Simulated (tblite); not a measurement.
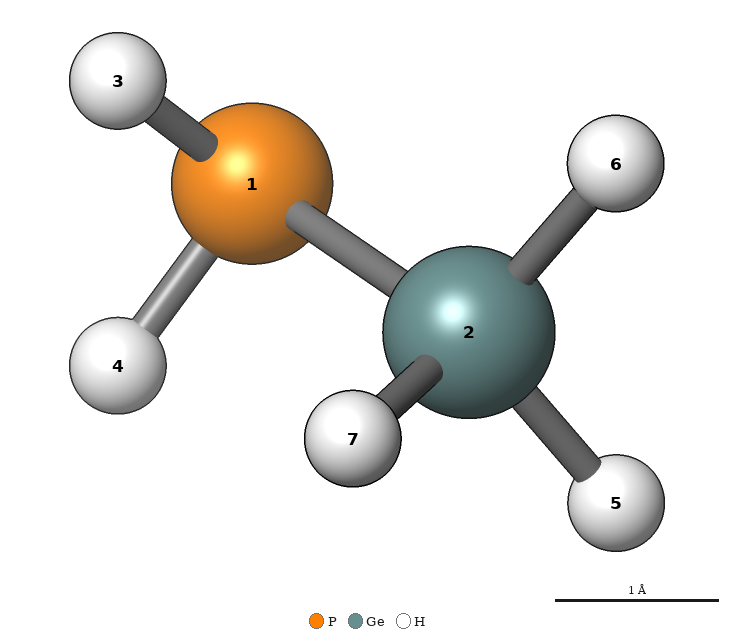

Numbered structure. The geometry was computed by an optimisation with GFN2-xTB. A GFN2-xTB frequency run at this geometry shows a minimum.

Give these bond angles: Ge2–P1–H3, H3–P1–H4, P1–Ge2–H5, P1–Ge2–H7, H5–Ge2–H6, H5–Ge2–H7.

| angle | degrees |
| --- | --- |
| Ge2–P1–H3 | 93.2 |
| H3–P1–H4 | 92.4 |
| P1–Ge2–H5 | 110.9 |
| P1–Ge2–H7 | 116.1 |
| H5–Ge2–H6 | 106.0 |
| H5–Ge2–H7 | 106.1 |

The GFN2-xTB harmonic vibrations run behind this (7 atoms in its input) needed 0.06 s (wall time) on one thread of Arm Neoverse V2, with a peak memory of 0.18 GiB. The host was shared with other jobs.
